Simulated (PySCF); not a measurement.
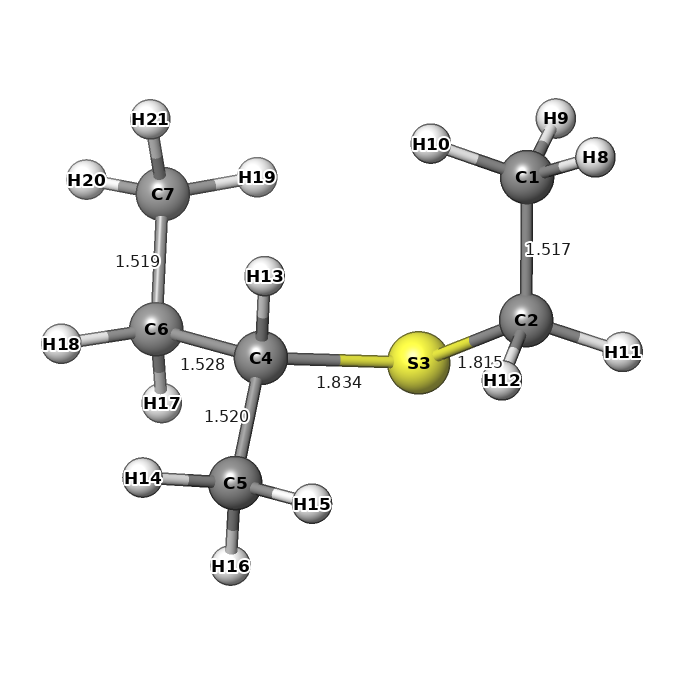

The numbers beside the sticks are distances in Å. Sticks don't show bond order. Computed geometry: PBE0-D3(BJ)/def2-SVP optimisation. No frequency run is at hand to confirm it as a minimum.

Q: Which of the marked bonds are single, double, triple or aromatic?

A: C1–C2 single; C2–S3 single; S3–C4 single; C4–C5 single; C4–C6 single; C6–C7 single.

Q: Write the SMILES.

A: CCS[C@H](C)CC

The PBE0-D3(BJ)/def2-SVP geometry optimisation behind this (21 atoms in its input) took 80 s (wall time) on one thread (processor not recorded).
